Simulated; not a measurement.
# Molecular dynamics of SiH₅O₃F (part 1 of 3)

- system: SiH₅O₃F
- method: RKS r2SCAN-D4/def2-SVP

It belongs to a series of runs on one base structure; here: dynamics from the highest image of the converged band. Figures and captions count atoms from 1; the log counts them from 0 in places.

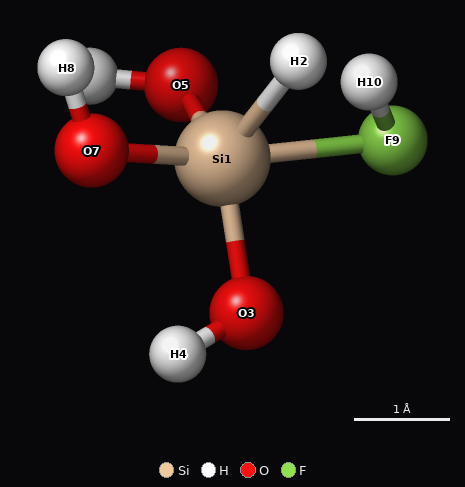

**Figure 1.** The starting structure (ball-and-stick view, seen at a tilt; atoms are numbered from 1 in the order of the input). Bond lengths as drawn: F–H 1.18 Å, F–Si 1.88 Å, H–O 0.96 to 0.97 Å, H–Si 1.68 Å and O–Si 1.65 to 1.69 Å.

**The input**
```yaml
crystal:
  periodic: [false, false, false]
  atoms:
    - { symbol: Si, position_ang: [0.16745, 0.171718, 0.070126] }
    - { symbol: H, position_ang: [-0.104918, -0.051313, 1.716699] }
    - { symbol: O, position_ang: [1.65964, -0.142601, -0.554322] }
    - { symbol: H, position_ang: [1.674479, -1.008616, -0.983288] }
    - { symbol: O, position_ang: [-0.882125, 1.266065, -0.591646] }
    - { symbol: H, position_ang: [-1.495508, 0.841729, -1.205091] }
    - { symbol: O, position_ang: [-0.544393, -1.326055, -0.235718] }
    - { symbol: H, position_ang: [-1.377766, -1.517715, 0.209332] }
    - { symbol: F, position_ang: [0.932793, 1.60479, 1.025126] }
    - { symbol: H, position_ang: [0.406748, 0.819697, 1.724582] }
basis:
  gaussian: { orbitals: def2-SVP }
hamiltonian:
  xc: r2scan
  dispersion: d4
md:
  timestep: 0.5
  n_steps: 200
  ensemble: nve
  temperature: 300.0
  initial_velocities: maxwell_boltzmann
  seed: 11408
```

Machine: 4 threads of Intel Xeon @ 2.50GHz (Skylake/Cascade Lake), 32 GiB of memory available, shared host.

Launched with:
```bash
dft run input.yaml --threads 4 --pin off --max-ram 5120MiB --backend cpu --events-out ev --progress --plain --runs-dir out
```

**Log**
```
Engine: dft, x86_64-unknown-linux-gnu
Functional definition: r2SCAN
  parameter k0 = 0.174
  parameter k1 = 0.065
  parameter a1 = 4.9479
  exchange = r2scan_x(k0 = k0, k1 = k1, a1 = a1)
  correlation = r2scan_c
1063 factors; their error is unknown
mean field evaluation 1: about -16793.5765 eV, gradient 8.4e1 eV
mean field evaluation 2: about -16770.2122 eV, gradient 1.4e2 eV
mean field evaluation 4: about -16805.3371 eV, gradient 3.6e0 eV
mean field evaluation 8: about -16805.3588 eV, gradient 2.3e-1 eV
mean field evaluation 16: about -16805.3025 eV, gradient 1.9e-4 eV
mean field -16805.30253786 eV, -617.5834772233 hartree, gradient 2.8e-5 eV, S^2 0.000000; 0 other end points of the search recorded, 0 dependent functions left out
the calculation of the forces begins
reference -16805.30254634 eV, -617.5834775347 hartree; 26, 26 occupied and 73, 73 virtual orbitals, 1063 factors
md step     0: t =     0.00 fs  T =   300.0 K  F+E_penalty+E_count = -16805.34560728 eV  E_kin = 0.310224 eV  conserved = -16805.03538328 eV  (27 SCF iters)
these checks for a lower state are left out or cut short: starts, cluster_reference, orbital_swaps, neighbouring_geometries, increment
1063 factors; their error is unknown
mean field -16805.29796045 eV, -617.5833090063 hartree, gradient 4.6e-6 eV, S^2 0.000000; 0 other end points of the search recorded, 0 dependent functions left out
the calculation of the forces begins
reference -16805.29796892 eV, -617.5833093176 hartree; 26, 26 occupied and 73, 73 virtual orbitals, 1063 factors
md step     1: t =     0.50 fs  T =   295.7 K  F+E_penalty+E_count = -16805.34105528 eV  E_kin = 0.305813 eV  conserved = -16805.03524213 eV  (30 SCF iters)
[... from here on the SCF iterations and repeated set-up lines of each step are left out, up to the last step ...]
md step     2: t =     1.00 fs  T =   285.0 K  F+E_penalty+E_count = -16805.32957149 eV  E_kin = 0.294686 eV  conserved = -16805.03488565 eV  (30 SCF iters)
md step     3: t =     1.50 fs  T =   272.8 K  F+E_penalty+E_count = -16805.31655806 eV  E_kin = 0.282053 eV  conserved = -16805.03450511 eV  (29 SCF iters)
md step     4: t =     2.00 fs  T =   264.4 K  F+E_penalty+E_count = -16805.30773605 eV  E_kin = 0.273399 eV  conserved = -16805.03433731 eV  (30 SCF iters)
md step     5: t =     2.50 fs  T =   262.2 K  F+E_penalty+E_count = -16805.30564159 eV  E_kin = 0.271162 eV  conserved = -16805.03447953 eV  (30 SCF iters)
md step     6: t =     3.00 fs  T =   264.4 K  F+E_penalty+E_count = -16805.30820841 eV  E_kin = 0.273404 eV  conserved = -16805.03480404 eV  (30 SCF iters)
md step     7: t =     3.50 fs  T =   266.5 K  F+E_penalty+E_count = -16805.31062916 eV  E_kin = 0.275556 eV  conserved = -16805.03507272 eV  (29 SCF iters)
md step     8: t =     4.00 fs  T =   264.7 K  F+E_penalty+E_count = -16805.30888649 eV  E_kin = 0.273766 eV  conserved = -16805.03512022 eV  (30 SCF iters)
md step     9: t =     4.50 fs  T =   258.5 K  F+E_penalty+E_count = -16805.30228620 eV  E_kin = 0.267347 eV  conserved = -16805.03493872 eV  (30 SCF iters)
md step    10: t =     5.00 fs  T =   250.5 K  F+E_penalty+E_count = -16805.29367276 eV  E_kin = 0.259038 eV  conserved = -16805.03463515 eV  (30 SCF iters)
md step    11: t =     5.50 fs  T =   245.1 K  F+E_penalty+E_count = -16805.28784191 eV  E_kin = 0.253494 eV  conserved = -16805.03434827 eV  (29 SCF iters)
md step    12: t =     6.00 fs  T =   246.8 K  F+E_penalty+E_count = -16805.28937915 eV  E_kin = 0.255191 eV  conserved = -16805.03418821 eV  (29 SCF iters)
md step    13: t =     6.50 fs  T =   257.9 K  F+E_penalty+E_count = -16805.30089378 eV  E_kin = 0.266683 eV  conserved = -16805.03421035 eV  (29 SCF iters)
md step    14: t =     7.00 fs  T =   278.2 K  F+E_penalty+E_count = -16805.32211683 eV  E_kin = 0.287709 eV  conserved = -16805.03440824 eV  (30 SCF iters)
md step    15: t =     7.50 fs  T =   304.9 K  F+E_penalty+E_count = -16805.35001316 eV  E_kin = 0.315300 eV  conserved = -16805.03471269 eV  (29 SCF iters)
md step    16: t =     8.00 fs  T =   333.5 K  F+E_penalty+E_count = -16805.37991352 eV  E_kin = 0.344913 eV  conserved = -16805.03500030 eV  (30 SCF iters)
md step    17: t =     8.50 fs  T =   360.1 K  F+E_penalty+E_count = -16805.40749224 eV  E_kin = 0.372368 eV  conserved = -16805.03512454 eV  (29 SCF iters)
md step    18: t =     9.00 fs  T =   383.0 K  F+E_penalty+E_count = -16805.43103187 eV  E_kin = 0.396045 eV  conserved = -16805.03498735 eV  (29 SCF iters)
md step    19: t =     9.50 fs  T =   404.4 K  F+E_penalty+E_count = -16805.45283082 eV  E_kin = 0.418197 eV  conserved = -16805.03463397 eV  (29 SCF iters)
md step    20: t =    10.00 fs  T =   429.5 K  F+E_penalty+E_count = -16805.47839056 eV  E_kin = 0.444111 eV  conserved = -16805.03427911 eV  (29 SCF iters)
md step    21: t =    10.50 fs  T =   463.2 K  F+E_penalty+E_count = -16805.51312429 eV  E_kin = 0.478946 eV  conserved = -16805.03417819 eV  (29 SCF iters)
md step    22: t =    11.00 fs  T =   506.9 K  F+E_penalty+E_count = -16805.55855131 eV  E_kin = 0.524133 eV  conserved = -16805.03441801 eV  (28 SCF iters)
md step    23: t =    11.50 fs  T =   557.2 K  F+E_penalty+E_count = -16805.61102398 eV  E_kin = 0.576188 eV  conserved = -16805.03483610 eV  (29 SCF iters)
md step    24: t =    12.00 fs  T =   608.2 K  F+E_penalty+E_count = -16805.66413181 eV  E_kin = 0.628968 eV  conserved = -16805.03516365 eV  (29 SCF iters)
md step    25: t =    12.50 fs  T =   655.2 K  F+E_penalty+E_count = -16805.71272871 eV  E_kin = 0.677493 eV  conserved = -16805.03523586 eV  (29 SCF iters)
md step    26: t =    13.00 fs  T =   696.7 K  F+E_penalty+E_count = -16805.75551860 eV  E_kin = 0.720452 eV  conserved = -16805.03506677 eV  (29 SCF iters, 3 dispersion substeps)
md step    27: t =    13.50 fs  T =   735.1 K  F+E_penalty+E_count = -16805.79493924 eV  E_kin = 0.760154 eV  conserved = -16805.03478548 eV  (29 SCF iters, 3 dispersion substeps)
md step    28: t =    14.00 fs  T =   774.3 K  F+E_penalty+E_count = -16805.83525182 eV  E_kin = 0.800711 eV  conserved = -16805.03454049 eV  (29 SCF iters, 3 dispersion substeps)
md step    29: t =    14.50 fs  T =   818.0 K  F+E_penalty+E_count = -16805.88026675 eV  E_kin = 0.845830 eV  conserved = -16805.03443640 eV  (29 SCF iters, 3 dispersion substeps)
md step    30: t =    15.00 fs  T =   867.6 K  F+E_penalty+E_count = -16805.93167504 eV  E_kin = 0.897167 eV  conserved = -16805.03450821 eV  (30 SCF iters, 3 dispersion substeps)
md step    31: t =    15.50 fs  T =   922.2 K  F+E_penalty+E_count = -16805.98839662 eV  E_kin = 0.953660 eV  conserved = -16805.03473691 eV  (29 SCF iters, 3 dispersion substeps)
md step    32: t =    16.00 fs  T =   978.5 K  F+E_penalty+E_count = -16806.04690210 eV  E_kin = 1.011860 eV  conserved = -16805.03504256 eV  (30 SCF iters, 3 dispersion substeps)
md step    33: t =    16.50 fs  T =  1032.0 K  F+E_penalty+E_count = -16806.10247496 eV  E_kin = 1.067168 eV  conserved = -16805.03530710 eV  (29 SCF iters, 3 dispersion substeps)
md step    34: t =    17.00 fs  T =  1078.9 K  F+E_penalty+E_count = -16806.15109090 eV  E_kin = 1.115683 eV  conserved = -16805.03540826 eV  (29 SCF iters, 3 dispersion substeps)
md step    35: t =    17.50 fs  T =  1117.9 K  F+E_penalty+E_count = -16806.19132399 eV  E_kin = 1.156049 eV  conserved = -16805.03527461 eV  (29 SCF iters, 3 dispersion substeps)
md step    36: t =    18.00 fs  T =  1151.2 K  F+E_penalty+E_count = -16806.22535996 eV  E_kin = 1.190397 eV  conserved = -16805.03496280 eV  (29 SCF iters, 3 dispersion substeps)
md step    37: t =    18.50 fs  T =  1183.0 K  F+E_penalty+E_count = -16806.25803352 eV  E_kin = 1.223363 eV  conserved = -16805.03467006 eV  (29 SCF iters, 3 dispersion substeps)
md step    38: t =    19.00 fs  T =  1217.7 K  F+E_penalty+E_count = -16806.29383370 eV  E_kin = 1.259222 eV  conserved = -16805.03461128 eV  (28 SCF iters, 3 dispersion substeps)
md step    39: t =    19.50 fs  T =  1256.0 K  F+E_penalty+E_count = -16806.33369425 eV  E_kin = 1.298848 eV  conserved = -16805.03484604 eV  (29 SCF iters, 3 dispersion substeps)
md step    40: t =    20.00 fs  T =  1294.8 K  F+E_penalty+E_count = -16806.37412720 eV  E_kin = 1.338903 eV  conserved = -16805.03522386 eV  (29 SCF iters, 3 dispersion substeps)
md step    41: t =    20.50 fs  T =  1328.7 K  F+E_penalty+E_count = -16806.40948895 eV  E_kin = 1.373988 eV  conserved = -16805.03550065 eV  (29 SCF iters, 3 dispersion substeps)
md step    42: t =    21.00 fs  T =  1353.9 K  F+E_penalty+E_count = -16806.43554467 eV  E_kin = 1.400000 eV  conserved = -16805.03554478 eV  (29 SCF iters, 3 dispersion substeps)
md step    43: t =    21.50 fs  T =  1369.5 K  F+E_penalty+E_count = -16806.45154090 eV  E_kin = 1.416158 eV  conserved = -16805.03538321 eV  (30 SCF iters, 3 dispersion substeps)
md step    44: t =    22.00 fs  T =  1377.9 K  F+E_penalty+E_count = -16806.46001081 eV  E_kin = 1.424905 eV  conserved = -16805.03510613 eV  (28 SCF iters, 3 dispersion substeps)
md step    45: t =    22.50 fs  T =  1383.3 K  F+E_penalty+E_count = -16806.46526861 eV  E_kin = 1.430428 eV  conserved = -16805.03484062 eV  (28 SCF iters, 3 dispersion substeps)
md step    46: t =    23.00 fs  T =  1389.4 K  F+E_penalty+E_count = -16806.47148076 eV  E_kin = 1.436801 eV  conserved = -16805.03468015 eV  (28 SCF iters, 3 dispersion substeps)
md step    47: t =    23.50 fs  T =  1398.9 K  F+E_penalty+E_count = -16806.48126445 eV  E_kin = 1.446613 eV  conserved = -16805.03465188 eV  (29 SCF iters, 3 dispersion substeps)
md step    48: t =    24.00 fs  T =  1412.2 K  F+E_penalty+E_count = -16806.49506534 eV  E_kin = 1.460311 eV  conserved = -16805.03475389 eV  (30 SCF iters, 3 dispersion substeps)
md step    49: t =    24.50 fs  T =  1427.6 K  F+E_penalty+E_count = -16806.51118067 eV  E_kin = 1.476215 eV  conserved = -16805.03496550 eV  (29 SCF iters, 3 dispersion substeps)
md step    50: t =    25.00 fs  T =  1442.0 K  F+E_penalty+E_count = -16806.52633059 eV  E_kin = 1.491152 eV  conserved = -16805.03517838 eV  (29 SCF iters, 3 dispersion substeps)
md step    51: t =    25.50 fs  T =  1452.5 K  F+E_penalty+E_count = -16806.53722923 eV  E_kin = 1.501960 eV  conserved = -16805.03526946 eV  (30 SCF iters, 3 dispersion substeps)
md step    52: t =    26.00 fs  T =  1457.7 K  F+E_penalty+E_count = -16806.54255415 eV  E_kin = 1.507408 eV  conserved = -16805.03514637 eV  (29 SCF iters, 3 dispersion substeps)
md step    53: t =    26.50 fs  T =  1459.9 K  F+E_penalty+E_count = -16806.54442894 eV  E_kin = 1.509643 eV  conserved = -16805.03478596 eV  (30 SCF iters, 3 dispersion substeps)
md step    54: t =    27.00 fs  T =  1464.1 K  F+E_penalty+E_count = -16806.54838434 eV  E_kin = 1.513998 eV  conserved = -16805.03438619 eV  (29 SCF iters, 3 dispersion substeps)
md step    55: t =    27.50 fs  T =  1476.1 K  F+E_penalty+E_count = -16806.56059510 eV  E_kin = 1.526425 eV  conserved = -16805.03416970 eV  (30 SCF iters, 3 dispersion substeps)
md step    56: t =    28.00 fs  T =  1499.0 K  F+E_penalty+E_count = -16806.58435702 eV  E_kin = 1.550080 eV  conserved = -16805.03427662 eV  (29 SCF iters, 3 dispersion substeps)
md step    57: t =    28.50 fs  T =  1531.3 K  F+E_penalty+E_count = -16806.61813723 eV  E_kin = 1.583526 eV  conserved = -16805.03461087 eV  (29 SCF iters, 3 dispersion substeps)
md step    58: t =    29.00 fs  T =  1568.5 K  F+E_penalty+E_count = -16806.65687606 eV  E_kin = 1.621918 eV  conserved = -16805.03495756 eV  (27 SCF iters, 3 dispersion substeps)
md step    59: t =    29.50 fs  T =  1605.4 K  F+E_penalty+E_count = -16806.69522538 eV  E_kin = 1.660089 eV  conserved = -16805.03513612 eV  (30 SCF iters, 3 dispersion substeps)
md step    60: t =    30.00 fs  T =  1639.3 K  F+E_penalty+E_count = -16806.73031141 eV  E_kin = 1.695212 eV  conserved = -16805.03509966 eV  (29 SCF iters, 3 dispersion substeps)
md step    61: t =    30.50 fs  T =  1670.7 K  F+E_penalty+E_count = -16806.76254522 eV  E_kin = 1.727629 eV  conserved = -16805.03491656 eV  (29 SCF iters, 3 dispersion substeps)
md step    62: t =    31.00 fs  T =  1702.0 K  F+E_penalty+E_count = -16806.79466778 eV  E_kin = 1.759972 eV  conserved = -16805.03469593 eV  (28 SCF iters, 3 dispersion substeps)
md step    63: t =    31.50 fs  T =  1736.3 K  F+E_penalty+E_count = -16806.83005592 eV  E_kin = 1.795509 eV  conserved = -16805.03454661 eV  (29 SCF iters, 3 dispersion substeps)
md step    64: t =    32.00 fs  T =  1775.9 K  F+E_penalty+E_count = -16806.87099239 eV  E_kin = 1.836445 eV  conserved = -16805.03454752 eV  (29 SCF iters, 3 dispersion substeps)
md step    65: t =    32.50 fs  T =  1820.6 K  F+E_penalty+E_count = -16806.91739924 eV  E_kin = 1.882671 eV  conserved = -16805.03472841 eV  (29 SCF iters, 3 dispersion substeps)
md step    66: t =    33.00 fs  T =  1867.7 K  F+E_penalty+E_count = -16806.96638741 eV  E_kin = 1.931335 eV  conserved = -16805.03505203 eV  (28 SCF iters, 3 dispersion substeps)
md step    67: t =    33.50 fs  T =  1912.3 K  F+E_penalty+E_count = -16807.01289251 eV  E_kin = 1.977485 eV  conserved = -16805.03540718 eV  (30 SCF iters, 3 dispersion substeps)
md step    68: t =    34.00 fs  T =  1949.4 K  F+E_penalty+E_count = -16807.05144154 eV  E_kin = 2.015800 eV  conserved = -16805.03564138 eV  (28 SCF iters, 3 dispersion substeps)
md step    69: t =    34.50 fs  T =  1975.6 K  F+E_penalty+E_count = -16807.07852243 eV  E_kin = 2.042895 eV  conserved = -16805.03562753 eV  (28 SCF iters, 3 dispersion substeps)
md step    70: t =    35.00 fs  T =  1991.3 K  F+E_penalty+E_count = -16807.09448236 eV  E_kin = 2.059133 eV  conserved = -16805.03534958 eV  (28 SCF iters, 3 dispersion substeps)
md step    71: t =    35.50 fs  T =  2000.5 K  F+E_penalty+E_count = -16807.10367040 eV  E_kin = 2.068718 eV  conserved = -16805.03495271 eV  (29 SCF iters, 3 dispersion substeps)
md step    72: t =    36.00 fs  T =  2009.0 K  F+E_penalty+E_count = -16807.11214516 eV  E_kin = 2.077458 eV  conserved = -16805.03468688 eV  (28 SCF iters, 3 dispersion substeps)
md step    73: t =    36.50 fs  T =  2020.3 K  F+E_penalty+E_count = -16807.12391637 eV  E_kin = 2.089186 eV  conserved = -16805.03473055 eV  (28 SCF iters, 3 dispersion substeps)
md step    74: t =    37.00 fs  T =  2033.9 K  F+E_penalty+E_count = -16807.13829080 eV  E_kin = 2.103242 eV  conserved = -16805.03504929 eV  (28 SCF iters, 3 dispersion substeps)
md step    75: t =    37.50 fs  T =  2045.3 K  F+E_penalty+E_count = -16807.15039137 eV  E_kin = 2.114968 eV  conserved = -16805.03542329 eV  (29 SCF iters, 3 dispersion substeps)
md step    76: t =    38.00 fs  T =  2049.0 K  F+E_penalty+E_count = -16807.15442573 eV  E_kin = 2.118802 eV  conserved = -16805.03562391 eV  (28 SCF iters, 3 dispersion substeps)
md step    77: t =    38.50 fs  T =  2042.0 K  F+E_penalty+E_count = -16807.14718180 eV  E_kin = 2.111627 eV  conserved = -16805.03555487 eV  (27 SCF iters, 3 dispersion substeps)
md step    78: t =    39.00 fs  T =  2025.3 K  F+E_penalty+E_count = -16807.12957584 eV  E_kin = 2.094301 eV  conserved = -16805.03527437 eV  (29 SCF iters, 3 dispersion substeps)
md step    79: t =    39.50 fs  T =  2002.7 K  F+E_penalty+E_count = -16807.10585204 eV  E_kin = 2.070926 eV  conserved = -16805.03492605 eV  (29 SCF iters, 3 dispersion substeps)
md step    80: t =    40.00 fs  T =  1979.3 K  F+E_penalty+E_count = -16807.08139967 eV  E_kin = 2.046744 eV  conserved = -16805.03465613 eV  (28 SCF iters, 3 dispersion substeps)
md step    81: t =    40.50 fs  T =  1959.1 K  F+E_penalty+E_count = -16807.06044699 eV  E_kin = 2.025886 eV  conserved = -16805.03456103 eV  (28 SCF iters, 3 dispersion substeps)
md step    82: t =    41.00 fs  T =  1943.6 K  F+E_penalty+E_count = -16807.04453322 eV  E_kin = 2.009875 eV  conserved = -16805.03465852 eV  (28 SCF iters, 3 dispersion substeps)
md step    83: t =    41.50 fs  T =  1931.5 K  F+E_penalty+E_count = -16807.03218466 eV  E_kin = 1.997286 eV  conserved = -16805.03489823 eV  (28 SCF iters, 3 dispersion substeps)
md step    84: t =    42.00 fs  T =  1919.1 K  F+E_penalty+E_count = -16807.01970928 eV  E_kin = 1.984530 eV  conserved = -16805.03517893 eV  (29 SCF iters, 3 dispersion substeps)
md step    85: t =    42.50 fs  T =  1902.6 K  F+E_penalty+E_count = -16807.00280801 eV  E_kin = 1.967434 eV  conserved = -16805.03537377 eV  (28 SCF iters, 3 dispersion substeps)
md step    86: t =    43.00 fs  T =  1879.2 K  F+E_penalty+E_count = -16806.97858669 eV  E_kin = 1.943221 eV  conserved = -16805.03536552 eV  (29 SCF iters, 3 dispersion substeps)
md step    87: t =    43.50 fs  T =  1849.2 K  F+E_penalty+E_count = -16806.94733342 eV  E_kin = 1.912221 eV  conserved = -16805.03511240 eV  (28 SCF iters, 3 dispersion substeps)
md step    88: t =    44.00 fs  T =  1816.4 K  F+E_penalty+E_count = -16806.91305341 eV  E_kin = 1.878339 eV  conserved = -16805.03471434 eV  (29 SCF iters, 3 dispersion substeps)
```

The r2SCAN-D4/def2-SVP dynamics run behind this (10 atoms in its input) took 4.3 min (wall time) on 4 threads of Intel Xeon Platinum 8259CL (Skylake/Cascade Lake). The machine was shared with other jobs. The program was a development build.
